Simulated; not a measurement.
# Ge2Pt3: what a guessed cell relaxes into, part 3 of 4

Aim: relax a trial structure of Ge2Pt3 and see where it ends.

DFT PBE, scalar-relativistic, plane waves, PAW.

### Step 6. Rough relaxation on the coarse mesh (after the kick)

input.yaml reads:

```yaml
crystal:
  lattice:
    - [4.4282128188, 0.0, 0.0]
    - [0.3312685046, 4.6941790114, 0.0]
    - [1.2954439458, 0.9618376719, 8.7827997669]
  atoms:
    - { symbol: Ge, position: [0.466996875, 0.4504754592, 0.7529242543] }
    - { symbol: Ge, position: [0.5775050172, 0.4915929425, 0.2646231318] }
    - { symbol: Ge, position: [0.9954134288, 0.9576897539, 0.4580734783] }
    - { symbol: Ge, position: [0.8920554831, 0.0284119926, 0.0252500515] }
    - { symbol: Pt, position: [0.9007107755, 0.1048650779, 0.7381245901] }
    - { symbol: Pt, position: [0.0874276513, 0.2673379349, 0.220050604] }
    - { symbol: Pt, position: [0.2191603932, 0.4563377054, 0.4946440252] }
    - { symbol: Pt, position: [0.9718973143, 0.549698688, 0.9056426742] }
    - { symbol: Pt, position: [0.4716130695, 0.9088790234, 0.5963751212] }
    - { symbol: Pt, position: [0.4172199921, 0.7847114223, 0.0442920694] }
basis:
  ecutwfc: 420
kpoints:
  mp_grid: { grid: [4, 4, 2] }
hamiltonian:
  xc: pbe
scf:
  occupations: { method: gaussian, width: 0.1 }
  lower_state_search: "off"
output:
  forces: true
  stress: true
  eigenvalues: true
relax:
  adjacent_minimum: "off"
  f_tol: 0.04
  max_steps: 70
  cell: { stress_tol: 0.4 }
```

Command:

```bash
$ dft run input.yaml --threads 1 --pin off --max-ram 2560MiB --backend cpu --events-out ev --progress --plain --runs-dir out
```

Standard output:

```text
Warning: RAYON_NUM_THREADS=1 ignored (pool sized by the plan → 1); use --threads N
Engine: dft, x86_64-unknown-linux-gnu
Pseudopotentials: kind: paw
Pseudopotential: Ge, paw, valence charge 14, recommended cutoff 420 eV (normal), Ge.paw
Pseudopotential: Pt, paw, valence charge 18, recommended cutoff 420 eV (normal), Pt.paw
Functional definition: PBE
  parameter kappa = 0.804
  parameter beta = 0.06672455060314922
  exchange = pbe_x(kappa = kappa, mu = beta*pi^2/3)
  correlation = pbe_c(beta = beta)
Crystal: 10 atoms, lattice volume = 182.567 Å³
Basis set: ecut = 420 eV, 3561 PW (Γ), exchange–correlation on 60×64×120 points (8 copies of the dense FFT grid, shifted against one another)
Bands: 99, of which v1, the nominal top of the filled ones, is band 82 counted from 1 (81 counted from 0)
Symmetry: 1 space group operations
Space group: P1 (ITA 1), of the structure as read, at distance tolerance 5.7e-5 Å
k-points: 20 of 32 (time reversal used)
Non-local potential: Ge, projectors of the file, l = 0: 2, l = 1: 2, l = 2: 3, l = 3: 1
Non-local potential: Pt, projectors of the file, l = 0: 3, l = 1: 2, l = 2: 2, l = 3: 1
PAW form: soft (Blöchl's): semilocal exchange-correlation on the pseudo side does not see the compensation charge
PAW one-centre angular grid: Ge, 590 points (default); XC on 64 Gauss nodes
PAW one-centre angular grid: Pt, 590 points (default); XC on 64 Gauss nodes
Initial density: superposition of atomic densities (neutral atoms: chi_scale 0, normalization atom), corrected by the library's trained network
Initial wavefunctions: pseudopotential atomic-orbital guess
Functional: x = pbe(κ = 0.804, μ = 0.2195149727645171), c = pbe(β = 0.06672455060314922)
SCF iter   1: F=—  HF=-92320.748646 eV  |F-HF|=—  |Δ(HF+E_count)|=         —  Δρ=4.80e-3  dr2=2.20e-2  ethr=1.77e-3  ⟨swp⟩=5.0  Hψ=6571  notcnv=0  defer=79
preconditioner: auto → LDOS  [metal: Δε(μ)=0.031 eV  Ē_g=15.483 eV  σ=0.100 eV  W_gap=0.17  n_scr=54 (ndim 8)  ℏωp=29.6 eV  f_vac=0.014  D(μ)=5.00/eV (n_scr^D=40)  β→1.0]
SCF iter   2: F=—  HF=-92320.753196 eV  |F-HF|=—  |Δ(HF+E_count)|=   4.55e-3  Δρ=1.58e-3  dr2=6.01e-3  ethr=1.34e-5  ⟨swp⟩=2.8  Hψ=4025  notcnv=0  defer=83
SCF iter   3: F=—  HF=-92320.751688 eV  |F-HF|=—  |Δ(HF+E_count)|=   1.51e-3  Δρ=5.22e-4  dr2=8.61e-4  ethr=3.67e-6  ⟨swp⟩=2.0  Hψ=3270  notcnv=0  defer=83
SCF iter   4: F=—  HF=-92320.751479 eV  |F-HF|=—  |Δ(HF+E_count)|=   2.09e-4  Δρ=1.23e-4  dr2=3.03e-5  ethr=5.25e-7  ⟨swp⟩=2.0  Hψ=2573  notcnv=0  defer=83
SCF iter   5: F=—  HF=-92320.751489 eV  |F-HF|=—  |Δ(HF+E_count)|=   1.01e-5  Δρ=3.27e-5  dr2=2.55e-6  ethr=1.85e-8  ⟨swp⟩=2.1  Hψ=3087  notcnv=0  defer=83
SCF iter   6: F=—  HF=-92320.751490 eV  |F-HF|=—  |Δ(HF+E_count)|=   2.22e-7  Δρ=1.03e-5  dr2=1.98e-7  ethr=1.56e-9  ⟨swp⟩=2.0  Hψ=2550  notcnv=0  defer=83
SCF iter   7: F=-92320.751490 eV  HF=-92320.751490 eV  |F-HF|=5.95e-9  |Δ(HF+E_count)|=   8.66e-8  Δρ=2.94e-6  dr2=2.07e-8  ethr=6.10e-11  ⟨swp⟩=9.7  Hψ=7902  notcnv=0
SCF 1 converged in 7 iterations: F = -92320.751490 eV  dr2 = 2.07e-8
relax step   1: F+E_penalty+E_count = -92320.75148976 eV  Δ(F+E_penalty+E_count) = +0.000e0 eV  max|allowed force component| = 3.309e-1 eV/Å  Δτ_max = 0.0000 Å  P = +0.950 GPa  Ω = 182.567 Å³  (7 SCF iters, dr2 threshold 1.00e-7 eV, accepted)
[... from here on, the SCF cycles and remarks between the steps are left out ...]
relax step   2: F+E_penalty+E_count = -92320.83001440 eV  Δ(F+E_penalty+E_count) = -7.852e-2 eV  max|allowed force component| = 2.101e-1 eV/Å  Δτ_max = 0.0925 Å  P = -1.309 GPa  Ω = 185.292 Å³  energy of the carried Pulay correction = -9.778e-4 eV  (6 SCF iters, dr2 threshold 1.00e-6 eV, accepted)
relax step   3: F+E_penalty+E_count = -92320.84989183 eV  Δ(F+E_penalty+E_count) = -1.988e-2 eV  max|allowed force component| = 8.744e-2 eV/Å  Δτ_max = 0.0252 Å  P = -0.071 GPa  Ω = 183.480 Å³  energy of the carried Pulay correction = -3.292e-4 eV  (5 SCF iters, dr2 threshold 1.00e-6 eV, accepted)
relax step   4: F+E_penalty+E_count = -92320.85495876 eV  Δ(F+E_penalty+E_count) = -5.067e-3 eV  max|allowed force component| = 2.432e-1 eV/Å  Δτ_max = 0.1869 Å  P = -0.347 GPa  Ω = 182.760 Å³  energy of the carried Pulay correction = -7.000e-5 eV  (8 SCF iters, dr2 threshold 4.78e-7 eV, accepted)
relax step   5: F+E_penalty+E_count = -92320.87848841 eV  Δ(F+E_penalty+E_count) = -2.353e-2 eV  max|allowed force component| = 1.085e-1 eV/Å  Δτ_max = 0.0723 Å  P = +0.106 GPa  Ω = 182.316 Å³  energy of the carried Pulay correction = +9.054e-5 eV  (6 SCF iters, dr2 threshold 1.00e-6 eV, accepted)
relax step   6: F+E_penalty+E_count = -92320.87671509 eV  Δ(F+E_penalty+E_count) = +1.773e-3 eV  max|allowed force component| = 2.476e-1 eV/Å  Δτ_max = 0.1992 Å  P = +0.310 GPa  Ω = 182.741 Å³  energy of the carried Pulay correction = -6.291e-5 eV  (7 SCF iters, dr2 threshold 9.75e-7 eV, rejected (line search))
relax step   7: F+E_penalty+E_count = -92320.89465150 eV  Δ(F+E_penalty+E_count) = -1.616e-2 eV  max|allowed force component| = 7.341e-2 eV/Å  Δτ_max = 0.0759 Å  P = -0.071 GPa  Ω = 182.747 Å³  energy of the carried Pulay correction = -6.524e-5 eV  (8 SCF iters, accepted)
relax step   8: F+E_penalty+E_count = -92320.89890592 eV  Δ(F+E_penalty+E_count) = -4.254e-3 eV  max|allowed force component| = 4.372e-2 eV/Å  Δτ_max = 0.1000 Å  P = +0.120 GPa  Ω = 182.853 Å³  energy of the carried Pulay correction = -1.034e-4 eV  (7 SCF iters, dr2 threshold 3.37e-7 eV, accepted)
relax step   9: F+E_penalty+E_count = -92320.89959789 eV  Δ(F+E_penalty+E_count) = -6.920e-4 eV  max|allowed force component| = 2.916e-2 eV/Å  Δτ_max = 0.0226 Å  P = -0.073 GPa  Ω = 182.900 Å³  energy of the carried Pulay correction = -1.206e-4 eV  (7 SCF iters, dr2 threshold 1.19e-7 eV, accepted)
relax step  10: F+E_penalty+E_count = -92320.89965903 eV  Δ(F+E_penalty+E_count) = -6.114e-5 eV  max|allowed force component| = 2.906e-2 eV/Å  Δτ_max = 0.0000 Å  P = -0.072 GPa  Ω = 182.900 Å³  stress off target by 1.40e-1 GPa  SCF on the basis re-selected at this cell (its energy is not comparable with the rows above)  (6 SCF iters)
basis re-selected at this cell: Δ(F+E_penalty+E_count) = -6.114e-5 eV, ΔP = +0.001 GPa vs the last step (what re-selecting the basis moved, of the pressure what is left beyond the Pulay correction that the steps carried, after the strain that the cell walked since its last selection, with what the two solves' SCF thresholds leave and, on support functions, any second-order correction that the steps lacked; it is no measure of the basis error at this ecutwfc). The dense FFT grid was sized anew with the basis: this SCF ran on 30×36×64 points, the steps before it on 30×32×60, so part of this shift can come from that change (see relax.cell in the input reference). This SCF's stress stands 1.40e-1 GPa from its target on what of the cell is left free (relax.cell.stress_tol is 4.00e-1 GPa) and its largest allowed force component is 2.91e-2 eV/Å (relax.f_tol is 4.00e-2 eV/Å): within both
SCF converged after 6 iterations
Free energy (F): -92320.899659 eV
Harris-Foulkes:  -92320.899659 eV  (|F-HF|=8.88e-10)
Internal energy: -92320.888784 eV  (E = F + TS)
E sigma→0 (E₀):  -92320.894221 eV
Entropy (-TS):   -0.010876 eV (-1.088 meV/atom)
Fermi energy:    15.481554 eV
--- Per-component energies (eV) ---
  E_band       = -1818.685467
  E_kinetic    = 4275.765682
  E_local      = -20648.348786  (includes V_loc(G=0)·N_el)
  E_nonlocal   = 2873.812869
  E_hartree    = 8371.541898
  E_xc         = -1873.238688
  E_vxc        = -2075.721561  (∫ρ·V_xc dr)
  E_paw        = -64806.268500  (= ΣΔE_a)
  E_vpaw       = -2987.276372  (= ΣTr[D̂ρ^β])
  E_aug_tail   = 0.002494  (compensation charges beyond the density's cutoff)
  E_ewald      = -20514.155752
  E_smearing   = -0.010876  (= −TS)
  E_closure    = 0.000000  (closes the sum)
  Σ components = -92320.899659   (vs F -92320.899659, Δ=0.00e0)
--- Forces (eV/Å), atoms counted from 1 ---
  atom   1  Ge     0.01091695     0.02025236    -0.01387252
  atom   2  Ge     0.00353809    -0.00601434     0.01135151
  atom   3  Ge    -0.01030452    -0.00500854     0.02905603
  atom   4  Ge     0.00380912     0.02724841    -0.01078370
  atom   5  Pt    -0.00766316     0.00335610     0.00821137
  atom   6  Pt    -0.01128672    -0.02738750    -0.01102324
  atom   7  Pt    -0.00545611     0.02225612     0.00042596
  atom   8  Pt     0.00185746    -0.01169351     0.00459972
  atom   9  Pt     0.00784069    -0.01305962    -0.01302343
  atom  10  Pt     0.00674560    -0.00994922    -0.00493957
  max |Σ_I F_I| component: 2.60e-6 eV/Å
--- Stress (GPa, compression-positive) ---
       -0.035222       0.000608       0.007300
        0.000609      -0.101023       0.047263
        0.007300       0.047263      -0.081172
  P = ⅓ Tr σ = -0.0725 GPa (-0.725 kbar)
--- Band table (eV; the first three rows and the last of 20) ---
  k-point 0: bands = ["-83.0946", "-82.8595", "-82.8082", "-82.7774", "-82.7374", "-82.6058", "-37.4280", "-37.3284", "-37.2703", "-37.2259", "-37.2066", "-37.2057", "-37.1513", "-37.1273", "-37.0833", "-37.0270", "-37.0016", "-36.9675", "-36.9486", "-36.9081", "-36.8898", "-36.8395", "-36.7950", "-36.7344", "-9.3341", "-9.2965", "-9.2907", "-9.2441", "-9.2346", "-9.1728", "-9.1690", "-9.1606", "-9.1553", "-9.1401", "-9.1331", "-9.1276", "-9.1263", "-9.1236", "-9.1220", "-9.1216", "-9.1121", "-9.1080", "-9.0913", "-9.0829", "3.9417", "5.3616", "5.7135", "6.7142", "9.8368", "9.8540", "10.0003", "10.3167", "10.4724", "10.5804", "10.7739", "10.8122", "10.9737", "11.1233", "11.3116", "11.4287", "11.5008", "11.5321", "11.7770", "11.9615", "12.0001", "12.2572", "12.5023", "12.6117", "12.6743", "12.8205", "13.1874", "13.1967", "13.4027", "13.4537", "13.7806", "13.8375", "14.0421", "14.2962", "14.3800", "14.8506", "15.3259", "15.9202", "16.2376", "16.5331", "16.7321", "17.5422", "18.0550", "18.4267", "18.7266", "19.3189", "19.7964", "20.1763", "20.3095", "21.4869", "21.9804", "22.1293", "22.9647", "23.8553", "23.9263"]
[... 3 lines left out ...]
--- Relaxed structure (9 steps of the walk, 8 accepted, 1 SCFs on fresh bases) ---
  F+E_penalty+E_count = -92320.89965903 eV   max|allowed force component| = 2.906e-2 eV/Å   (the final SCF, on the basis selected at the relaxed cell)
  cell:  # Å, volume = 182.9005 Å³
    - [4.240023795565126, -0.03326707918228052, 0.03813307295401497]
    - [0.28192518481881423, 4.845037965388749, 0.05378652462941361]
    - [1.3087968007471333, 1.0788236697852647, 8.922488109610581]
  atoms:
    - { symbol: Ge, position: [0.42864954223067353, 0.41722160968030747, 0.7435398287936864] }
    - { symbol: Ge, position: [0.6035736011408414, 0.5064508942051479, 0.26039201443952287] }
    - { symbol: Ge, position: [1.0231497231569642, 0.9455130190580259, 0.4565966602641076] }
    - { symbol: Ge, position: [0.8680209459185871, 0.05641758961390475, 0.022054972668600868] }
    - { symbol: Pt, position: [0.9074861085735201, 0.1207280655151553, 0.7426252818181375] }
    - { symbol: Pt, position: [0.10922250477680011, 0.25233001998930765, 0.2148866230184537] }
    - { symbol: Pt, position: [0.22650310643822585, 0.4459352401912187, 0.48622929030318746] }
    - { symbol: Pt, position: [0.9572513213935331, 0.5707204135017303, 0.9113459549381528] }
    - { symbol: Pt, position: [0.48636795632147367, 0.8875751011954365, 0.6023360973052443] }
    - { symbol: Pt, position: [0.38977519004938066, 0.7971080471497656, 0.059993276450905825] }
```

It took 2 min on 1 thread of AMD EPYC 9R45 (Zen 5), shared host; peak memory 0.62 GiB.

Relaxation path:

```csv
step,E - E(step 1) (eV/cell),largest force component (eV/Å),pressure (GPa),volume (Å³)
1,0.0000,0.3309,0.95,182.57
2,-0.0785,0.2101,-1.31,185.29
3,-0.0984,0.0874,-0.07,183.48
4,-0.1035,0.2432,-0.35,182.76
5,-0.1270,0.1085,0.11,182.32
6,-0.1252,0.2476,0.31,182.74
7,-0.1432,0.0734,-0.07,182.75
8,-0.1474,0.0437,0.12,182.85
9,-0.1481,0.0292,-0.07,182.90
10,-0.1482,0.0291,-0.07,182.90
```

Step 1 is the start. Step 10 repeats the geometry before it on a plane-wave basis chosen anew for that cell, so its energy need not be comparable with the rows above. Step 6 was tried and not accepted.

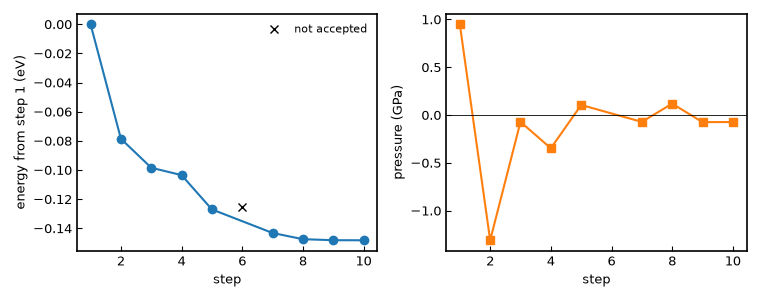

Energy and pressure along the relaxation.

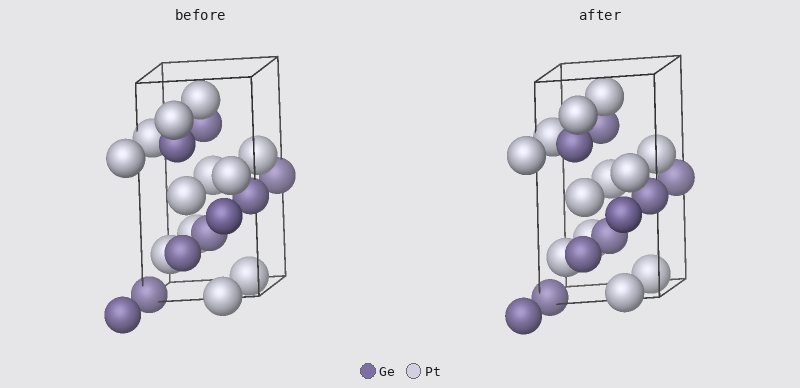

The structure before (left) and after (right) the relaxation, drawn at the same scale.

|  | before | after | change |
| --- | --- | --- | --- |
| a (Å) | 4.428 | 4.240 | -4.2 % |
| b (Å) | 4.706 | 4.854 | +3.1 % |
| c (Å) | 8.930 | 9.082 | +1.7 % |
| α (°) | 83.24 | 82.08 | -1.4 % |
| β (°) | 81.66 | 81.26 | -0.5 % |
| γ (°) | 85.96 | 87.11 | +1.3 % |
| volume (Å³/atom) | 18.26 | 18.29 | +0.2 % |
| shortest distance (Å) | 2.403 | 2.395 | -0.4 % |
| space group (0.01 Å) | P1 | P1 | same |

(Continued in part 4 of 4.)
